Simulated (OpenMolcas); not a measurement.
# Run report: C$_{4}$MoN$_{4}$S (charge −1), excited-state calculation (part 1 of 4)

System: C$_{4}$MoN$_{4}$S, charge −1, multiplicity 2.
Method: MC-PDFT (tPBE)/ANO-RCC-VDZ, DKH2 (OpenMolcas 26.06).

The geometry comes from this level: GFN2-xTB.

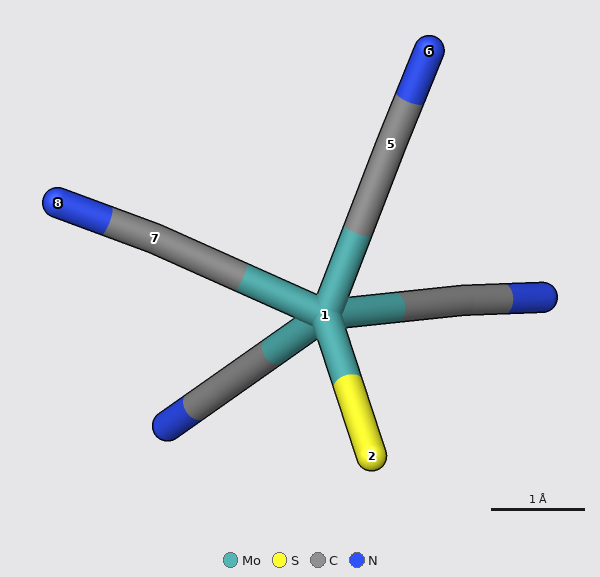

**Figure 1.** The structure as given in the input (stick view, seen at a tilt; atoms are numbered from 1 in the order of the input). Sticks mark near contacts. Bond lengths as drawn: C–Mo 2.07 to 2.08 Å, C–N 1.15 Å and Mo–S 2.15 Å.

**Results in brief**

- outcome: converged
- total energy: −4817.941976 hartree
- basis functions: 121
- hardware: 1 thread of Arm Neoverse V2, 24 GiB of memory available, shared host
- wall time: 25 s
- peak memory: 0.29 GiB

**The input**
```
&gateway
  xbas
  Mo.ANO-RCC-VDZ
  S.ANO-RCC-VDZ
  C.ANO-RCC-VDZ
  N.ANO-RCC-VDZ
  End of Basis
  zmat
  Mo1
  S2 1 2.150163
  C3 1 2.075132 2 110.26606
  N4 3 1.15354 2 141.1728 1 -179.14134
  C5 1 2.075569 3 83.63884 2 110.00546
  N6 5 1.153618 3 132.85743 4 1.03119
  C7 1 2.074731 3 139.42944 5 72.3055
  N8 7 1.153224 5 134.65527 6 -0.92872
  C9 1 2.075759 7 81.15501 5 -139.98112
  N10 9 1.153485 7 129.76069 8 3.70845
  End of ZMAT
  ricd

&seward
  relativistic = R02E00

&rasscf
  fileorb = $CurrDir/step2.RasOrb
  spin = 2
  nactel = 1 0 0
  inactive = 55
  ras2 = 5
  ciroot = 5 5 1
  orblisting = Nothing

&mcpdft
  ksdft = T:PBE
```

Command:
```bash
export MOLCAS_MEM=1860
pymolcas step6.input > step6.log
```

**Log**
```
--- Start Module: gateway ---

                                              &GATEWAY

                       available to each process: 1.9 GB of memory, 1 thread

++    Symmetry information:
      ---------------------

                    Character Table for C1

                             E
                    a        1  x, y, xy, Rz, z, xz, Ry, yz, Rx, I
--

++    Basis set information:
      ----------------------

      Basis set label: MO.ANO-RCC...6S5P3D.

      Electronic valence basis set:
      ------------------
      Associated Effective Charge  42.000000 au
      Associated Actual Charge     42.000000 au
      Nuclear Model: Point charge

      Shell  nPrim  nBasis  Cartesian Spherical Contaminant
         s      21       6        X
         p      18       5        X
         d      13       3                 X

      Basis set label: S.ANO-RCC...4S3P.

      Electronic valence basis set:
      ------------------
      Associated Effective Charge  16.000000 au
      Associated Actual Charge     16.000000 au
      Nuclear Model: Point charge

      Shell  nPrim  nBasis  Cartesian Spherical Contaminant
         s      17       4        X
         p      12       3        X

      Basis set label: C.ANO-RCC...3S2P.

      Electronic valence basis set:
      ------------------
      Associated Effective Charge   6.000000 au
      Associated Actual Charge      6.000000 au
      Nuclear Model: Point charge

      Shell  nPrim  nBasis  Cartesian Spherical Contaminant
         s      14       3        X
         p       9       2        X

      Basis set label: N.ANO-RCC...3S2P.

      Electronic valence basis set:
      ------------------
      Associated Effective Charge   7.000000 au
      Associated Actual Charge      7.000000 au
      Nuclear Model: Point charge

      Shell  nPrim  nBasis  Cartesian Spherical Contaminant
         s      14       3        X
         p       9       2        X

      Basis set label: C.ANO-RCC...3S2P.

      Electronic valence basis set:
      ------------------
      Associated Effective Charge   6.000000 au
      Associated Actual Charge      6.000000 au
      Nuclear Model: Point charge

      Shell  nPrim  nBasis  Cartesian Spherical Contaminant
         s      14       3        X
         p       9       2        X

      Basis set label: N.ANO-RCC...3S2P.

      Electronic valence basis set:
      ------------------
      Associated Effective Charge   7.000000 au
      Associated Actual Charge      7.000000 au
      Nuclear Model: Point charge

      Shell  nPrim  nBasis  Cartesian Spherical Contaminant
         s      14       3        X
         p       9       2        X

      Basis set label: C.ANO-RCC...3S2P.

      Electronic valence basis set:
      ------------------
      Associated Effective Charge   6.000000 au
      Associated Actual Charge      6.000000 au
      Nuclear Model: Point charge

      Shell  nPrim  nBasis  Cartesian Spherical Contaminant
         s      14       3        X
         p       9       2        X

      Basis set label: N.ANO-RCC...3S2P.

      Electronic valence basis set:
      ------------------
      Associated Effective Charge   7.000000 au
      Associated Actual Charge      7.000000 au
      Nuclear Model: Point charge

      Shell  nPrim  nBasis  Cartesian Spherical Contaminant
         s      14       3        X
         p       9       2        X

      Basis set label: C.ANO-RCC...3S2P.

      Electronic valence basis set:
      ------------------
      Associated Effective Charge   6.000000 au
      Associated Actual Charge      6.000000 au
      Nuclear Model: Point charge

      Shell  nPrim  nBasis  Cartesian Spherical Contaminant
         s      14       3        X
         p       9       2        X

      Basis set label: N.ANO-RCC...3S2P.

      Electronic valence basis set:
      ------------------
      Associated Effective Charge   7.000000 au
      Associated Actual Charge      7.000000 au
      Nuclear Model: Point charge

      Shell  nPrim  nBasis  Cartesian Spherical Contaminant
         s      14       3        X
         p       9       2        X
--

++    Molecular structure info:
      -------------------------

                    ************************************************
                    **** Cartesian Coordinates / bohr, angstrom ****
                    ************************************************

     Center  Label                x              y              z                     x              y              z
        1      MO1              0.000000       0.000000       0.000000              0.000000       0.000000       0.000000
        2      S2               0.000000       0.000000       4.063219              0.000000       0.000000       2.150163
        3      C3               3.678672       0.000000      -1.358305              1.946669       0.000000      -0.718784
        4      N4               5.763006      -0.020482      -1.996260              3.049652      -0.010838      -1.056375
        5      C5              -0.054261       3.662897      -1.401550             -0.028713       1.938322      -0.741668
        6      N6              -0.096345       5.729022      -2.095704             -0.050984       3.031668      -1.108999
        7      C7              -3.676331      -0.102821      -1.358565             -1.945431      -0.054411      -0.718921
        8      N8              -5.761800      -0.229264      -1.978307             -3.049013      -0.121321      -1.046875
        9      C9              -0.003616      -3.642727      -1.455143             -0.001913      -1.927648      -0.770028
       10      N10             -0.050856      -5.679927      -2.229086             -0.026912      -3.005688      -1.179581

                    ***************************************
                    *    InterNuclear Distances / bohr    *
                    ***************************************

               1 MO1           2 S2            3 C3            4 N4            5 C5            6 N6
    1 MO1      0.000000
    2 S2       4.063219        0.000000
    3 C3       3.921431        6.551760        0.000000
    4 N4       6.098993        8.362413        2.179875        0.000000
    5 C5       3.922257        6.579017        5.230054        6.910973        0.000000
    6 N6       6.101062        8.412094        6.900450        8.209670        2.180022        0.000000
    7 C7       3.920673        6.551467        7.355722        9.461211        5.225120        6.882592
    8 N8       6.096278        8.351703        9.463587       11.526711        6.932357        8.222672
    9 C9       3.922616        6.612246        5.180549        6.831354        7.305996        9.394073
   10 N10      6.101883        8.476866        6.850490        8.116928        9.379402       11.409820

               7 C7            8 N8            9 C9           10 N10
    7 C7       0.000000
    8 N8       2.179278        0.000000
    9 C9       5.101872        6.714322        0.000000
   10 N10      6.708650        7.898576        2.179771        0.000000

                    *******************************************
                    *    InterNuclear Distances / angstrom    *
                    *******************************************

               1 MO1           2 S2            3 C3            4 N4            5 C5            6 N6
    1 MO1      0.000000
    2 S2       2.150163        0.000000
    3 C3       2.075132        3.467042        0.000000
    4 N4       3.227448        4.425198        1.153540        0.000000
    5 C5       2.075569        3.481466        2.767626        3.657129        0.000000
    6 N6       3.228543        4.451488        3.651561        4.344370        1.153618        0.000000
    7 C7       2.074731        3.466887        3.892480        5.006657        2.765014        3.642111
    8 N8       3.226011        4.419531        5.007915        6.099673        3.668445        4.351251
    9 C9       2.075759        3.499050        2.741428        3.614997        3.866167        4.971130
   10 N10      3.228977        4.485764        3.625123        4.295293        4.963366        6.037816

               7 C7            8 N8            9 C9           10 N10
    7 C7       0.000000
    8 N8       1.153224        0.000000
    9 C9       2.699795        3.553066        0.000000
   10 N10      3.550065        4.179746        1.153485        0.000000
--

            Nuclear Potential Energy            941.29495610 au

--- Stop Module: gateway /rc=_RC_ALL_IS_WELL_ ---
--- Module gateway spent 3 seconds ---

--- Start Module: seward ---

                                              &SEWARD

                       available to each process: 1.9 GB of memory, 1 thread

               SEWARD will generate:
                  Multipole Moment integrals up to order  2
                  Kinetic Energy integrals
                  Nuclear Attraction integrals (point charge)
                  One-Electron Hamiltonian integrals
                  Velocity integrals
                  Relativistic Douglas-Kroll-Hess integrals:
                    - Parametrization         : EXP
                    - DKH order of Hamiltonian: 2
                    - DKH order of Properties : 0
                         - multipole moment operators
                         - electric potential operators
                         - contact operators
                  Orbital angular momentum around ( -0.0116  -0.0163  -0.2274 )
                  Velocity quadrupole around ( -0.0116  -0.0163  -0.2274 )
                  Atomic mean-field integrals
                  RI decomposed two-electron repulsion integrals stored Cholesky style
                   - acCD auxiliary basis
                   - CD Threshold:   1.00E-04

                   Integrals are discarded if absolute value <: 1.00E-14
                   Integral cutoff threshold is set to       <: 1.00E-16

            Nuclear Potential Energy            941.29495610 au

      Basis set specifications :
      Symmetry species         a
      Basis functions          121

--- Stop Module: seward /rc=_RC_ALL_IS_WELL_ ---
--- Module seward spent 3 seconds ---

--- Start Module: rasscf ---

                                              &RASSCF

                       available to each process: 1.9 GB of memory, 1 thread

      Header of the ONEINT file:
      --------------------------

      OrdInt status: non-squared

      Cartesian coordinates in angstrom:
      -----------------------------------------------------
      No.  Label        X            Y            Z
      -----------------------------------------------------
       1   MO1        0.00000000   0.00000000   0.00000000
       2   S2         0.00000000   0.00000000   2.15016300
       3   C3         1.94666946   0.00000000  -0.71878426
       4   N4         3.04965152  -0.01083838  -1.05637522
       5   C5        -0.02871342   1.93832153  -0.74166828
       6   N6        -0.05098367   3.03166812  -1.10899889
       7   C7        -1.94543058  -0.05441062  -0.71892147
       8   N8        -3.04901342  -0.12132114  -1.04687494
       9   C9        -0.00191339  -1.92764834  -0.77002834
      10   N10       -0.02691193  -3.00568779  -1.17958134
      -----------------------------------------------------
      Nuclear repulsion energy =  941.29495610

++    Wave function specifications:
      -----------------------------

      Number of closed shell electrons         110
      Number of electrons in active shells       1
      Max number of holes in RAS1 space          0
      Max nr of electrons in RAS3 space          0
      Number of inactive orbitals               55
      Number of active orbitals                  5
      Number of secondary orbitals              61
      Spin quantum number                      0.5
      State symmetry                             1
--

++    Orbital specifications:
      -----------------------

      Symmetry species                           1
                                                 a
      Frozen orbitals                            0
      Inactive orbitals                         55
      Active orbitals                            5
      RAS1 orbitals                              0
      RAS2 orbitals                              5
      RAS3 orbitals                              0
      Secondary orbitals                        61
      Deleted orbitals                           0
      Number of basis functions                121
--

++    CI expansion specifications:
      ----------------------------

      Number of CSFs                             5
      Number of determinants                     5
      Number of root(s) required                 5
      Root chosen for geometry opt.              5
      CI roots used                              1     2     3     4     5
      weights                                0.200 0.200 0.200 0.200 0.200
      highest root included in the CI            5
      max. size of the explicit Hamiltonian      5
--

++    Optimization specifications:
      ----------------------------

      RASSCF algorithm: LK RI/DF
      Maximum number of macro iterations       200
      Maximum number of SX iterations          100
      Threshold for RASSCF energy            1.000E-08
      Threshold for max MO rotation          1.000E-01
      Threshold for max BLB element          1.000E-04
      Level shift parameter                  5.000E-01
      Make Quasi-Newton update
--

      The MO-coefficients are taken from the file:
      step2.RasOrb
      Title: RASSCF average (pseudo-natural) orbitals

      Total molecular charge   -1.00

      ************************************************************************************************************************
      *                                            Wave function control section                                             *
      ************************************************************************************************************************

                                         RASSCF iterations: Energy and convergence statistics
                                         ----------------------------------------------------

          iter iter root      energy       change     param      element    value   shift minimum  type update hh:mm:ss
 Nr of preliminary CI iterations:   1
      Total energies have been shifted. Add                -4000.00 au
        1   1    3    0  -813.60803969    0.00E+00   1.46E-06   54  59 1  2.07E-06   0.40   0.00    SX    NO    0:00:00
        2   1    3    0  -813.60803969   -2.56E-10   1.26E-06   54  59 1  1.78E-06   0.40   0.00    SX    NO    0:00:00
        3   1    3    0  -813.60803969   -3.55E-11   1.11E-06   54  59 1  1.56E-06   0.40   0.00    SX    NO    0:00:00
        4   1    3    0  -813.60803969   -1.36E-11  -9.58E-07   54  59 1  1.35E-06   0.40   0.00    SX    NO    0:00:00
      Convergence after  4 iterations
        5   1    3    0  -813.60803969   -5.46E-12  -9.58E-07   54  59 1  1.18E-06   0.40   0.00    SX    NO    0:00:00

      ************************************************************************************************************************
                                                      Wave function printout:
                       occupation of active orbitals, and spin coupling of open shells (u,d: Spin up or down)
      ************************************************************************************************************************

      Note: transformation to natural orbitals
      has been made, which may change the order of the CSFs.

      printout of CI-coefficients larger than  0.05 for root  1
      energy=   -4813.697868
      conf/sym  11111     Coeff  Weight
             1  u0000   0.87995 0.77431
             3  00u00   0.45090 0.20331
             4  000u0   0.14622 0.02138

      printout of CI-coefficients larger than  0.05 for root  2
      energy=   -4813.619068
      conf/sym  11111     Coeff  Weight
             1  u0000  -0.43572 0.18986
             2  0u000   0.11772 0.01386
             3  00u00   0.88326 0.78015
             4  000u0  -0.12700 0.01613

      printout of CI-coefficients larger than  0.05 for root  3
      energy=   -4813.617551
      conf/sym  11111     Coeff  Weight
             1  u0000  -0.11555 0.01335
             2  0u000   0.70416 0.49584
             3  00u00  -0.05037 0.00254
             4  000u0   0.69877 0.48828

      printout of CI-coefficients larger than  0.05 for root  4
      energy=   -4813.612941
      conf/sym  11111     Coeff  Weight
             1  u0000   0.14995 0.02249
             2  0u000   0.69951 0.48931
             3  00u00  -0.11827 0.01399
             4  000u0  -0.68863 0.47422

      printout of CI-coefficients larger than  0.05 for root  5
      energy=   -4813.492770
      conf/sym  11111     Coeff  Weight
             5  0000u   0.99999 0.99999

      Natural orbitals and occupation numbers for root  1
      sym 1:   1.000000   0.000000   0.000000   0.000000  -0.000000

      Natural orbitals and occupation numbers for root  2
      sym 1:   0.000000   0.000000   1.000000   0.000000   0.000000

      Natural orbitals and occupation numbers for root  3
      sym 1:   0.000000   1.000000   0.000000  -0.000000  -0.000000

      Natural orbitals and occupation numbers for root  4
      sym 1:   0.000000   1.000000   0.000000  -0.000000   0.000000

      Natural orbitals and occupation numbers for root  5
      sym 1:  -0.000000   0.000000   0.000000  -0.000000   1.000000
```
